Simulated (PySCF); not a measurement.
**B3LYP/STO-3G run of AsH3 (arsine)**

What is the vertical singlet–triplet gap of AsH3 (arsine) at B3LYP/STO-3G? Input form: a Python script.

The results are computed with PySCF 2.14.0.

10 further runs of the same task are left out: 1 that didn't finish, 9 set aside as unsound or not needed.

### 1 The molecule

AsH3 has 4 atoms, charge 0, and is taken as a singlet. As SMILES, `[AsH3]`. Geometry: relaxed at PBE0-D4/def2-TZVP.

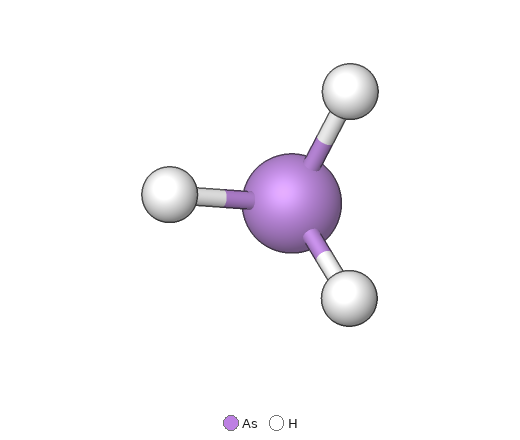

The structure, seen from a chosen angle (arsenic purple, hydrogen white).

### 2 The energy at B3LYP/STO-3G

File calc.py:

```python
from pyscf import gto, dft

mol = gto.M(
    atom='As -0.215800 0.487600 -0.346000; H 0.349900 0.630300 1.059400; H -1.068000 -0.705500 0.061100; H 0.933900 -0.412500 -0.774500',
    spin=0,
    basis='sto-3g',
    max_memory=1860,
    verbose=3,
)

mf = dft.RKS(mol, xc='b3lyp')
mf.grids.level = 5
mf.conv_tol = 1e-10
mf.kernel()
if not mf.converged:
    mf = mf.newton().run(mf.mo_coeff, mf.mo_occ)

energy = mf.e_tot
print(f'total energy: {energy:.8f} hartree')
```

On the command line:

```
$ OMP_NUM_THREADS=1 python calc.py
```

Output:

```text
converged SCF energy = -2212.36720565449
total energy: -2212.36720565 hartree
```

It took 1.6 s on 1 thread of Arm Neoverse V2, shared host; peak memory 0.19 GiB.

### 3 The triplet at the same level

File job.py:

```python
from pyscf import gto, dft

molecule = gto.M(
    atom='''
As  -0.215800   0.487600  -0.346000
H    0.349900   0.630300   1.059400
H   -1.068000  -0.705500   0.061100
H    0.933900  -0.412500  -0.774500
''',
    basis='sto-3g',
    max_memory=1860,
    verbose=3,
    spin=2,
)

ks = dft.UKS(molecule, xc='b3lyp')
ks.grids.level = 5
ks.conv_tol = 1e-10
ks.kernel()
if not ks.converged:
    ks = ks.newton().run(ks.mo_coeff, ks.mo_occ)

etot = ks.e_tot
print('E(%s) = %.9f' % ('B3LYP', etot))
```

On the command line:

```
$ OMP_NUM_THREADS=1 python job.py
```

Output:

```text
WARN: HOMO -0.0832324201549095 >= LUMO -0.499797400612207

WARN: HOMO 0.170006419394851 >= LUMO -0.0649601025644418

WARN: HOMO 0.1431386056823 >= LUMO -0.10729910843254

WARN: HOMO 0.143933874970913 >= LUMO -0.10459546592416

WARN: HOMO 0.143076528097913 >= LUMO -0.103741954239

WARN: HOMO 0.142280361164096 >= LUMO -0.103453370598171

WARN: HOMO 0.142212707792848 >= LUMO -0.103514563797297

WARN: HOMO 0.142136820548816 >= LUMO -0.103470631933975

WARN: HOMO 0.14187580498931 >= LUMO -0.10335958359757

WARN: HOMO 0.140830123345 >= LUMO -0.103081530790411

WARN: HOMO 0.142500259284852 >= LUMO -0.103494504162563

WARN: HOMO 0.139390473369635 >= LUMO -0.102774552126829

WARN: HOMO 0.140316611963082 >= LUMO -0.102953790428896

WARN: HOMO 0.141079070875892 >= LUMO -0.103115191969362

WARN: HOMO 0.141174284702102 >= LUMO -0.103122411493563

WARN: HOMO 0.141330841313268 >= LUMO -0.103154994541035

WARN: HOMO 0.14139401715195 >= LUMO -0.103167389711401

WARN: HOMO 0.141366563953707 >= LUMO -0.103163126783523

WARN: HOMO 0.14137486792238 >= LUMO -0.103164449789776

WARN: HOMO 0.141375476219129 >= LUMO -0.103164559917902

WARN: HOMO 0.141375475959842 >= LUMO -0.103164560847618

converged SCF energy = -2212.04179837826  <S^2> = 2.0025007  2S+1 = 3.0016666
E(B3LYP) = -2212.041798378
```

Run time: 6.3 s. Hardware: 1 thread of Arm Neoverse V2, shared host; peak memory 0.2 GiB.

### 4 Outcome

Level: B3LYP/STO-3G.

| quantity | value |
| --- | --- |
| singlet: total energy | -2212.36721 Eh |
| singlet: dipole moment | 0.93 D |
| singlet: HOMO energy | -4.91 eV |
| singlet: LUMO energy | 6.04 eV |
| singlet: HOMO–LUMO gap | 10.96 eV |
| triplet: total energy | -2212.04180 Eh |
| triplet: dipole moment | 1.24 D |
| triplet: ⟨S²⟩ | 2.003 |
| vertical energy of the triplet above the singlet | 8.855 eV |

**Reading.** At this shape the triplet lies 8.85 eV (204 kcal/mol) above the singlet. In a minimal basis such a difference can be off by several eV, whatever the method.
